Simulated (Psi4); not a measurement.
**Single-point calculation, with input and output: C2H3B**

System: C2H3B.
Method: HF/cc-pVTZ, RHF (Psi4 1.11).

The geometry comes from this level: PBE0-D4/def2-TZVP.

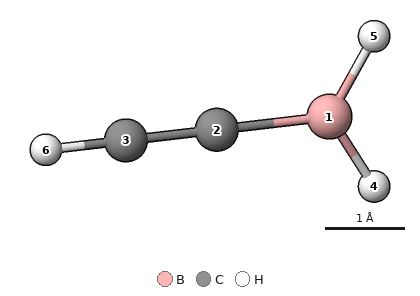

**Figure 1.** The structure as given in the input (ball-and-stick view, seen at a tilt; atoms are numbered from 1 in the order of the input).

The input (calc.dat)
```
memory 1.6 GB

molecule geom {
  0 1
  B     -0.830400     0.647300    -0.394300
  C      0.278600    -0.224100     0.117900
  C      1.172700    -0.926600     0.530500
  H     -1.756200     0.156700    -0.965700
  H     -0.783300     1.828200    -0.228600
  H      1.960800    -1.545600     0.894000
  symmetry c1
}

set globals {
  basis cc-pVTZ
  reference rhf
  scf_type df
  scf_initial_accelerator ediis
}

result = energy("scf")
```

Launched with:
```bash
psi4 calc.dat calc.out -n 1
```

Log
```
Psi4 1.11 release

   => Loading Basis Set <=

    Name: CC-PVTZ
    Role: ORBITAL
    Keyword: BASIS

         ---------------------------------------------------------
                                   SCF
                              RHF Reference
                        1 Threads,   1525 MiB Core
         ---------------------------------------------------------

  ==> Geometry <==

    Molecular point group: c1
    Full point group: C1

    Geometry (in Angstrom), charge = 0, multiplicity = 1:

       Center              X                  Y                   Z               Mass
    ------------   -----------------  -----------------  -----------------  -----------------
         B           -1.032600427909     0.811351616235    -0.476786239547    11.009305360000
         C            0.076399572091    -0.060048383765     0.035413760453    12.000000000000
         C            0.970499572091    -0.762548383765     0.448013760453    12.000000000000
         H           -1.958400427909     0.320751616235    -1.048186239547     1.007825032230
         H           -0.985500427909     1.992251616235    -0.311086239547     1.007825032230
         H            1.758599572091    -1.381548383765     0.811513760453     1.007825032230

  Running in c1 symmetry.

  Rotational constants: A =      7.80937  B =      0.30101  C =      0.28983 [cm^-1]
  Rotational constants: A = 234118.93046  B =   9023.92640  C =   8689.01539 [MHz]
  Nuclear repulsion =   46.738123143885240

  Charge       = 0
  Multiplicity = 1
  Electrons    = 20
  Nalpha       = 10
  Nbeta        = 10

  ==> Algorithm <==

  SCF Algorithm Type is DF.
  DIIS enabled.
  MOM disabled.
  Fractional occupation disabled.
  Guess Type is SAD.
  Energy threshold   = 1.00e-06
  Density threshold  = 1.00e-06
  Integral threshold = 1.00e-12

  ==> Primary Basis <==

  Basis Set: CC-PVTZ
    Blend: CC-PVTZ
    Number of shells: 48
    Number of basis functions: 132
    Number of Cartesian functions: 150
    Spherical Harmonics?: true
    Max angular momentum: 3

   => Loading Basis Set <=

    Name: (CC-PVTZ AUX)
    Role: JKFIT
    Keyword: DF_BASIS_SCF

  ==> Integral Setup <==

  DFHelper Memory: AOs need 0.046 GiB; user supplied 1.118 GiB.
  SCF_SUBTYPE=INCORE selected. In-core MEM_DF algorithm will be used.
  Using in-core AOs.

  ==> MemDFJK: Density-Fitted J/K Matrices <==

    J tasked:                   Yes
    K tasked:                   Yes
    wK tasked:                   No
    Memory [MiB]:              1144
    Algorithm:                 Core
    Schwarz Cutoff:           1E-12
    Mask sparsity (%):       1.8595
    Fitting Condition:        1E-10

   => Auxiliary Basis Set <=

  Basis Set: (CC-PVTZ AUX)
    Blend: CC-PVTZ-JKFIT
    Number of shells: 105
    Number of basis functions: 327
    Number of Cartesian functions: 393
    Spherical Harmonics?: true
    Max angular momentum: 4

  Minimum eigenvalue in the overlap matrix is 9.6658720148E-05.
  Reciprocal condition number of the overlap matrix is 1.6612610720E-05.
    Using symmetric orthogonalization.

  ==> Pre-Iterations <==

  SCF Guess: Superposition of Atomic Densities via on-the-fly atomic UHF (no occupation information).

   -------------------------
    Irrep   Nso     Nmo
   -------------------------
     A        132     132
   -------------------------
    Total     132     132
   -------------------------

  ==> Iterations <==

                           Total Energy        Delta E     RMS |[F,P]|

   @DF-RHF iter SAD:  -100.90954334558606   -1.00910e+02   0.00000e+00
   @DF-RHF iter   1:  -102.06811778810030   -1.15857e+00   2.35012e-03 EDIIS/DIIS
   @DF-RHF iter   2:  -102.11253181257935   -4.44140e-02   1.13595e-03 EDIIS/DIIS
   @DF-RHF iter   3:  -102.12372438824596   -1.11926e-02   2.88375e-04 EDIIS/DIIS
   @DF-RHF iter   4:  -102.12467027075444   -9.45883e-04   1.07887e-04 EDIIS/DIIS
   @DF-RHF iter   5:  -102.12482885104917   -1.58580e-04   1.60913e-05 DIIS
   @DF-RHF iter   6:  -102.12483593801899   -7.08697e-06   5.25032e-06 DIIS
   @DF-RHF iter   7:  -102.12483704782946   -1.10981e-06   2.46507e-06 DIIS
   @DF-RHF iter   8:  -102.12483748485110   -4.37022e-07   8.91417e-07 DIIS
  Energy and wave function converged.

  ==> Post-Iterations <==

    Orbital Energies [Eh]
    ---------------------

    Doubly Occupied:

       1A    -11.252575     2A    -11.224052     3A     -7.623288
       4A     -1.034680     5A     -0.789294     6A     -0.708363
       7A     -0.562311     8A     -0.523858     9A     -0.417836
      10A     -0.397059

    Virtual:

      11A      0.047427    12A      0.153653    13A      0.173287
      14A      0.177736    15A      0.206114    16A      0.229182
      17A      0.236358    18A      0.258439    19A      0.313728
      20A      0.366046    21A      0.384695    22A      0.459180
      23A      0.466618    24A      0.508284    25A      0.518896
      26A      0.541012    27A      0.561013    28A      0.582142
      29A      0.619851    30A      0.638780    31A      0.699299
      32A      0.714398    33A      0.717005    34A      0.788289
      35A      0.825204    36A      0.852568    37A      0.881943
      38A      0.951157    39A      0.973787    40A      1.005766
      41A      1.037064    42A      1.056484    43A      1.122352
      44A      1.151778    45A      1.209756    46A      1.211342
      47A      1.303982    48A      1.336159    49A      1.372650
      50A      1.399319    51A      1.497997    52A      1.559830
      53A      1.578904    54A      1.579439    55A      1.637333
      56A      1.659364    57A      1.718222    58A      1.792385
      59A      1.826021    60A      1.993339    61A      2.039731
      62A      2.148586    63A      2.195480    64A      2.220840
      65A      2.226864    66A      2.276725    67A      2.292798
      68A      2.300950    69A      2.381907    70A      2.404929
      71A      2.576154    72A      2.662479    73A      2.671861
      74A      2.734576    75A      2.741284    76A      2.832425
      77A      2.846929    78A      2.865104    79A      2.869356
      80A      2.943876    81A      2.951335    82A      3.179027
      83A      3.187888    84A      3.215329    85A      3.225602
      86A      3.237845    87A      3.240329    88A      3.246753
      89A      3.258628    90A      3.310777    91A      3.323821
      92A      3.367509    93A      3.440471    94A      3.441796
      95A      3.475967    96A      3.549995    97A      3.588898
      98A      3.711758    99A      3.792479   100A      3.840708
     101A      3.873005   102A      3.951754   103A      4.004300
     104A      4.069248   105A      4.119476   106A      4.238653
     107A      4.245852   108A      4.267349   109A      4.277785
     110A      4.304774   111A      4.423293   112A      4.430002
     113A      4.537389   114A      4.590798   115A      4.739743
     116A      4.787451   117A      4.806152   118A      4.862079
     119A      4.904195   120A      5.002575   121A      5.246498
     122A      5.276715   123A      5.324475   124A      5.373285
     125A      5.818571   126A      5.918141   127A      6.099514
     128A      6.217351   129A      6.524521   130A      8.689610
     131A     10.781478   132A     16.795524

    Final Occupation by Irrep:
              A
    DOCC [    10 ]
    NA   [    10 ]
    NB   [    10 ]

  @DF-RHF Final Energy:  -102.12483748485110

   => Energetics <=

    Nuclear Repulsion Energy =             46.7381231438852396
    One-Electron Energy =                -228.6592729971767426
    Two-Electron Energy =                  79.7963123684403968
    Total Energy =                       -102.1248374848510991

Computation Completed

Properties will be evaluated at   0.000000,   0.000000,   0.000000 [a0]

Properties computed using the SCF density matrix

 Multipole Moments:

 ------------------------------------------------------------------------------------
     Multipole            Electronic (a.u.)      Nuclear  (a.u.)        Total (a.u.)
 ------------------------------------------------------------------------------------

 L = 1.  Multiply by 2.5417464519 to convert [e a0] to [Debye]
 Dipole X            :          0.3763589           -0.1264389            0.2499201
 Dipole Y            :         -0.2956710            0.0994607           -0.1962103
 Dipole Z            :          0.1739766           -0.0588173            0.1151593
 Magnitude           :                                                    0.3379648

 ------------------------------------------------------------------------------------

	total time  =          0 seconds =       0.00 minutes

    Psi4 run time: 0:00:00.91
```

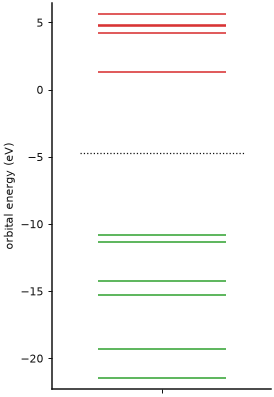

**Figure 2.** Orbital energies near the frontier; the dotted line parts filled from empty levels, and levels within 0.02 eV of each other stand side by side. Highest filled −10.80 eV, lowest empty 1.29 eV, 12.09 eV apart.

Results in brief

- outcome: converged
- total energy: −102.124837 hartree
- basis functions: 132
- HOMO: −10.80 eV
- LUMO: 1.29 eV
- dipole moment: 0.86 D
- hardware: 1 thread of Intel Xeon (Granite Rapids), 16 GiB of memory available, shared host
- wall time: 1.6 s
- peak memory: 0.24 GiB
